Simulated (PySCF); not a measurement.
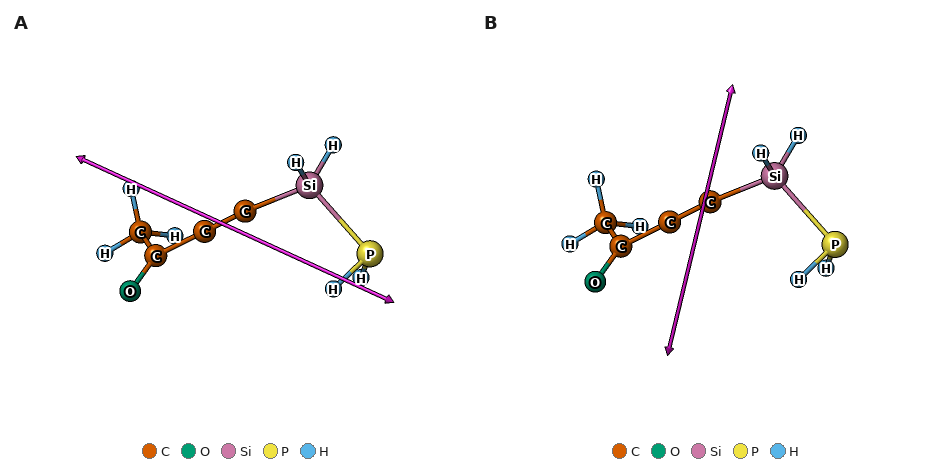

The double arrows show the directions of two transition dipoles from the ground state (lengths mean nothing). The computed structure is the end point of a GFN2-xTB optimisation. No frequency run is at hand to confirm it as a minimum. Properties computed with TDDFT CAM-B3LYP/def2-SVPD, vertical, gas phase, core orbitals frozen in the response (PySCF 2.14.0).

One belongs to singlet state 4 and one to singlet state 7. Which is which?

A: state 4, 6.24 eV (199 nm), oscillator strength 0.12, of mixed character, with the largest part HOMO−3 → LUMO (weight 0.29).
B: state 7, 6.83 eV (182 nm), oscillator strength 0.021, mainly HOMO → LUMO+2 (weight 0.65).

The geometry is semi-empirical. Around P, Si such bond lengths and angles can be off by a tenth of an ångström or more and by several degrees, and values that hang on the shape move with them.

Cost: the TDDFT CAM-B3LYP/def2-SVPD run behind this (14 atoms in its input) needed 74 s of wall time on one thread of Arm Neoverse N1, with a peak memory of 0.94 GiB. The host was shared, so the time is rough.
